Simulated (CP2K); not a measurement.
# Near-edge X-ray absorption of s-triazine by TDDFT, part 2 of 2

Where do the core excitations of s-triazine lie (N K edge), and which settings decide that?

CP2K 2026.2; core excitations of s-triazine by linear-response TDDFT with core-valence separation.

So far. Step 4 (GW2X correction, N K edge): Against PBEh(45%) in aug-cc-pVDZ, the leading line moves by +5.01 eV, to 399.94 eV. Step 5 (Another functional, N K edge): Against PBEh(45%) in aug-cc-pVDZ, the leading line moves by +4.87 eV, to 399.80 eV; the strength of N2's goes from 0.0500 to 0.0577. The next line of N2 over the strength cut lies 6.93 eV higher, against 5.74.

## (6) Another basis, N K edge

Level of this step: core excitations by linear-response TDDFT with core-valence separation, all-electron GAPW, PBEh(45%) (CP2K).

Changed: basis from aug-cc-pVDZ to 6-31G*.

The input, run.inp:

```
&GLOBAL
  PROJECT mol
  RUN_TYPE ENERGY
  PRINT_LEVEL LOW
  PREFERRED_DIAG_LIBRARY SCALAPACK
&END GLOBAL
&FORCE_EVAL
  &DFT
    BASIS_SET_FILE_NAME EMSL_BASIS_SETS
    POTENTIAL_FILE_NAME POTENTIAL
    AUTO_BASIS RI_XAS MEDIUM
    CHARGE 0
    &MGRID
      CUTOFF 300
      REL_CUTOFF 50
      NGRIDS 5
    &END MGRID
    &QS
      METHOD GAPW
    &END QS
    &POISSON
      PERIODIC NONE
      PSOLVER WAVELET
    &END POISSON
    &SCF
      SCF_GUESS ATOMIC
      EPS_SCF 1.0E-07
      MAX_SCF 60
    &END SCF
    &XC
      &XC_FUNCTIONAL
        &HYB_GGA_XC_PBEH
          _BETA 0.45
        &END HYB_GGA_XC_PBEH
      &END XC_FUNCTIONAL
      &HF
        FRACTION 0.45
        &MEMORY
          MAX_MEMORY 6000
        &END MEMORY
      &END HF
    &END XC
    &XAS_TDP
      &DONOR_STATES
        DEFINE_EXCITED BY_INDEX
        ATOM_LIST 2
        STATE_TYPES 1s
        N_SEARCH 6
        LOCALIZE
      &END DONOR_STATES
      TAMM_DANCOFF T
      N_EXCITED 30
      GRID N 150 200
      &KERNEL
        RI_REGION 3
        &XC_FUNCTIONAL
          &HYB_GGA_XC_PBEH
            _BETA 0.45
          &END HYB_GGA_XC_PBEH
        &END XC_FUNCTIONAL
        &EXACT_EXCHANGE
          FRACTION 0.45
        &END EXACT_EXCHANGE
      &END KERNEL
    &END XAS_TDP
    &LOCALIZE
    &END LOCALIZE
  &END DFT
  &SUBSYS
    &CELL
      ABC 13 13 13
      PERIODIC NONE
    &END CELL
    &TOPOLOGY
      &CENTER_COORDINATES
      &END CENTER_COORDINATES
    &END TOPOLOGY
    &COORD
      C     1.188095   -0.523513    0.045548
      N     0.152520   -1.375189   -0.059952
      C    -1.043781   -0.765932   -0.106122
      N    -1.265325    0.558567   -0.052790
      C    -0.144006    1.289563    0.061035
      N     1.112475    0.816195    0.113830
      H     2.188187   -0.963656    0.078310
      H    -1.922211   -1.410485   -0.196337
      H    -0.265954    2.374450    0.116479
    &END COORD
    &KIND C
      BASIS_SET 6-31G*
      POTENTIAL ALL
    &END KIND
    &KIND N
      BASIS_SET 6-31G*
      POTENTIAL ALL
    &END KIND
    &KIND H
      BASIS_SET 6-31G*
      POTENTIAL ALL
    &END KIND
  &END SUBSYS
&END FORCE_EVAL
```

The run is started by

```console
$ OMP_NUM_THREADS=4 cp2k.psmp -i run.inp -o run.out
```

Numbers of over 12 decimals in the logs are rounded to 6 here.

The log of the run:

```text
 [... SCF ...]
 Total energy:                                              -280.050017
 [...]
  # Start of calculations for donor state of type 1s for atom   2 of kind N
    The following localized MO(s) have been associated with the donor state(s)
    based on the overlap with the components of a minimal STO basis:
                                             Spin   MO index     overlap(sum)
                                                1          1          0.99766
    The next best overlap for spin 1 is 0.00000 for MO with index    1
    Mulliken population analysis retricted to the associated MO(s) yields:
                                                  Spin  MO index     charge
                                                     1         1      0.998
    Calculations done:
    First singlet XAS excitation energy (eV):                394.912456
  !===========================================================================!
  !     End of TDDFPT driven X-rays absorption spectroscopy calculations      !
  !===========================================================================!
 ENERGY| Total FORCE_EVAL ( QS ) energy [hartree]           -280.050017
```

Elapsed: 27 s, on 4 threads of Arm Neoverse V2, shared host; peak memory 1.4 GiB; 54 s of CPU time.

Against PBEh(45%) in aug-cc-pVDZ, the leading line moves by -0.02 eV, to 394.91 eV. The next line of N2 over the strength cut lies 6.79 eV higher, against 5.74.

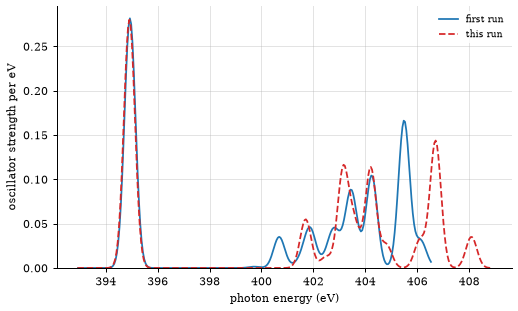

This run beside the first.

## (7) Scalar relativity, N K edge

Changed: relativity from none to ZORA.

The input, run.inp:

```
&GLOBAL
  PROJECT mol
  RUN_TYPE ENERGY
  PRINT_LEVEL LOW
  PREFERRED_DIAG_LIBRARY SCALAPACK
&END GLOBAL
&FORCE_EVAL
  &DFT
    BASIS_SET_FILE_NAME EMSL_BASIS_SETS
    POTENTIAL_FILE_NAME POTENTIAL
    AUTO_BASIS RI_XAS MEDIUM
    CHARGE 0
    &MGRID
      CUTOFF 300
      REL_CUTOFF 50
      NGRIDS 5
    &END MGRID
    &QS
      METHOD GAPW
    &END QS
    &POISSON
      PERIODIC NONE
      PSOLVER WAVELET
    &END POISSON
    &SCF
      SCF_GUESS ATOMIC
      EPS_SCF 1.0E-07
      MAX_SCF 60
    &END SCF
    &RELATIVISTIC
      METHOD ZORA
      ZORA_TYPE MP
      TRANSFORMATION ATOM
    &END RELATIVISTIC
    &XC
      &XC_FUNCTIONAL
        &HYB_GGA_XC_PBEH
          _BETA 0.45
        &END HYB_GGA_XC_PBEH
      &END XC_FUNCTIONAL
      &HF
        FRACTION 0.45
        &MEMORY
          MAX_MEMORY 6000
        &END MEMORY
      &END HF
    &END XC
    &XAS_TDP
      &DONOR_STATES
        DEFINE_EXCITED BY_INDEX
        ATOM_LIST 2
        STATE_TYPES 1s
        N_SEARCH 6
        LOCALIZE
      &END DONOR_STATES
      TAMM_DANCOFF T
      N_EXCITED 30
      GRID N 150 200
      &KERNEL
        RI_REGION 3
        &XC_FUNCTIONAL
          &HYB_GGA_XC_PBEH
            _BETA 0.45
          &END HYB_GGA_XC_PBEH
        &END XC_FUNCTIONAL
        &EXACT_EXCHANGE
          FRACTION 0.45
        &END EXACT_EXCHANGE
      &END KERNEL
    &END XAS_TDP
    &LOCALIZE
    &END LOCALIZE
  &END DFT
  &SUBSYS
    &CELL
      ABC 13 13 13
      PERIODIC NONE
    &END CELL
    &TOPOLOGY
      &CENTER_COORDINATES
      &END CENTER_COORDINATES
    &END TOPOLOGY
    &COORD
      C     1.188095   -0.523513    0.045548
      N     0.152520   -1.375189   -0.059952
      C    -1.043781   -0.765932   -0.106122
      N    -1.265325    0.558567   -0.052790
      C    -0.144006    1.289563    0.061035
      N     1.112475    0.816195    0.113830
      H     2.188187   -0.963656    0.078310
      H    -1.922211   -1.410485   -0.196337
      H    -0.265954    2.374450    0.116479
    &END COORD
    &KIND C
      BASIS_SET aug-cc-pVDZ
      POTENTIAL ALL
    &END KIND
    &KIND N
      BASIS_SET aug-cc-pVDZ
      POTENTIAL ALL
    &END KIND
    &KIND H
      BASIS_SET aug-cc-pVDZ
      POTENTIAL ALL
    &END KIND
  &END SUBSYS
&END FORCE_EVAL
```

The log of the run:

```text
 [... SCF ...]
 Total energy:                                              -280.276421
 [...]
  # Start of calculations for donor state of type 1s for atom   2 of kind N
    The following localized MO(s) have been associated with the donor state(s)
    based on the overlap with the components of a minimal STO basis:
                                             Spin   MO index     overlap(sum)
                                                1          1          0.98871
    The next best overlap for spin 1 is 0.00000 for MO with index    1
    Mulliken population analysis retricted to the associated MO(s) yields:
                                                  Spin  MO index     charge
                                                     1         1      0.988
    Calculations done:
    First singlet XAS excitation energy (eV):                395.484367
  !===========================================================================!
  !     End of TDDFPT driven X-rays absorption spectroscopy calculations      !
  !===========================================================================!
 ENERGY| Total FORCE_EVAL ( QS ) energy [hartree]           -280.276421
```

The job ended after 34 s (4 threads; peak memory 1.9 GiB).

Against PBEh(45%) in aug-cc-pVDZ, the leading line moves by +0.55 eV, to 395.48 eV.

## (8) A changed run, N K edge

In this try the input is made faulty on purpose, to show what that does.

The input, run.inp:

```
&GLOBAL
  PROJECT mol
  RUN_TYPE ENERGY
  PRINT_LEVEL LOW
  PREFERRED_DIAG_LIBRARY SCALAPACK
&END GLOBAL
&FORCE_EVAL
  &DFT
    BASIS_SET_FILE_NAME EMSL_BASIS_SETS
    POTENTIAL_FILE_NAME POTENTIAL
    AUTO_BASIS RI_XAS MEDIUM
    CHARGE 0
    &MGRID
      CUTOFF 300
      REL_CUTOFF 50
      NGRIDS 5
    &END MGRID
    &QS
      METHOD GAPW
    &END QS
    &POISSON
      PERIODIC NONE
      PSOLVER WAVELET
    &END POISSON
    &SCF
      SCF_GUESS RESTART
      EPS_SCF 1.0E-07
      MAX_SCF 60
    &END SCF
    &XC
      &XC_FUNCTIONAL
        &HYB_GGA_XC_PBEH
          _BETA 0.45
        &END HYB_GGA_XC_PBEH
      &END XC_FUNCTIONAL
      &HF
        FRACTION 0.45
        &MEMORY
          MAX_MEMORY 6000
        &END MEMORY
      &END HF
    &END XC
    &XAS_TDP
      &DONOR_STATES
        DEFINE_EXCITED BY_INDEX
        ATOM_LIST 2
        STATE_TYPES 1s
        N_SEARCH 6
        LOCALIZE
      &END DONOR_STATES
      TAMM_DANCOFF T
      N_EXCITED 2
      GRID N 150 200
      &KERNEL
        RI_REGION 3
        &XC_FUNCTIONAL
          &HYB_GGA_XC_PBEH
            _BETA 0.45
          &END HYB_GGA_XC_PBEH
        &END XC_FUNCTIONAL
        &EXACT_EXCHANGE
          FRACTION 0.45
        &END EXACT_EXCHANGE
      &END KERNEL
    &END XAS_TDP
    &LOCALIZE
    &END LOCALIZE
  &END DFT
  &SUBSYS
    &CELL
      ABC 13 13 13
      PERIODIC NONE
    &END CELL
    &TOPOLOGY
      &CENTER_COORDINATES
      &END CENTER_COORDINATES
    &END TOPOLOGY
    &COORD
      C     1.188095   -0.523513    0.045548
      N     0.152520   -1.375189   -0.059952
      C    -1.043781   -0.765932   -0.106122
      N    -1.265325    0.558567   -0.052790
      C    -0.144006    1.289563    0.061035
      N     1.112475    0.816195    0.113830
      H     2.188187   -0.963656    0.078310
      H    -1.922211   -1.410485   -0.196337
      H    -0.265954    2.374450    0.116479
    &END COORD
    &KIND C
      BASIS_SET aug-cc-pVDZ
      POTENTIAL ALL
    &END KIND
    &KIND N
      BASIS_SET aug-cc-pVDZ
      POTENTIAL ALL
    &END KIND
    &KIND H
      BASIS_SET aug-cc-pVDZ
      POTENTIAL ALL
    &END KIND
  &END SUBSYS
&END FORCE_EVAL
```

The log of the run:

```text
 [... SCF ...]
 Total energy:                                              -280.093173
 [...]
  # Start of calculations for donor state of type 1s for atom   2 of kind N
    The following localized MO(s) have been associated with the donor state(s)
    based on the overlap with the components of a minimal STO basis:
                                             Spin   MO index     overlap(sum)
                                                1          1          0.99284
    The next best overlap for spin 1 is 0.00000 for MO with index    1
    Mulliken population analysis retricted to the associated MO(s) yields:
                                                  Spin  MO index     charge
                                                     1         1      0.993
    Calculations done:
    First singlet XAS excitation energy (eV):                394.934053
  !===========================================================================!
  !     End of TDDFPT driven X-rays absorption spectroscopy calculations      !
  !===========================================================================!
 ENERGY| Total FORCE_EVAL ( QS ) energy [hartree]           -280.093173
```

Elapsed: 12 s, on 4 threads; peak memory 1.8 GiB; 31 s of CPU time.

The input has a fault: far too few excited states. Against PBEh(45%) in aug-cc-pVDZ, the leading lines stay where they were.

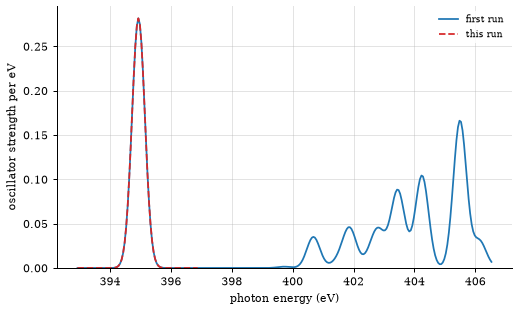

This run beside the first.

## (9) The N K edge level by level

| level | exact exchange (%) | N2 (eV) |
| --- | --- | --- |
| PBEh(45%) | 45 | 394.93 |
| PBEh(60%) | 60 | 399.80 |
| PBEh(45%) + GW2X | 45 | 399.94 |

Leading lines.

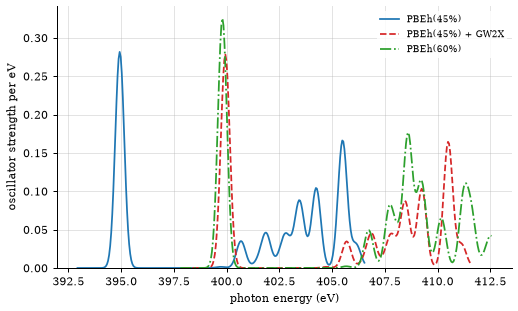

The spectrum at each level.

## (10) Results

| Item | Value |
| --- | --- |
| N 1s ionisation energy, PBEh(45%) + GW2X | N2 406.38 eV |
| N K edge, leading lines, PBEh(45%) + GW2X | N2 399.94 eV |

ZORA raises the N K line by 0.55 eV in this basis. At the N K edge the leading line of N2 moves from 394.9 eV (PBEh(45%)) to 399.8 eV (PBEh(60%)); with GW2X it lies at 399.9 eV (PBEh(45%)). Lines are vertical, at one geometry, with no vibrational structure. GW2X ionisation energies and lines can be off by 1 to 2 eV either way, and a good line position may hide errors that cancel. These values hold no scalar relativity, about 0.2 eV for N 1s. Rydberg lines, and the discretised continuum above threshold, depend on the basis and the box.

[Banner, clock and machine lines of the logs are left out without a mark of their own.]

[Logs are printed without paths, hosts, clocks, repeated set-up lines and the standing remarks that a program may print on its own settings, such as how far it seeks lower states.]

[Hosts, paths, dates, database ids (printed as entryN), source tags and the programs' standing remarks are cut or masked in the printed files.]
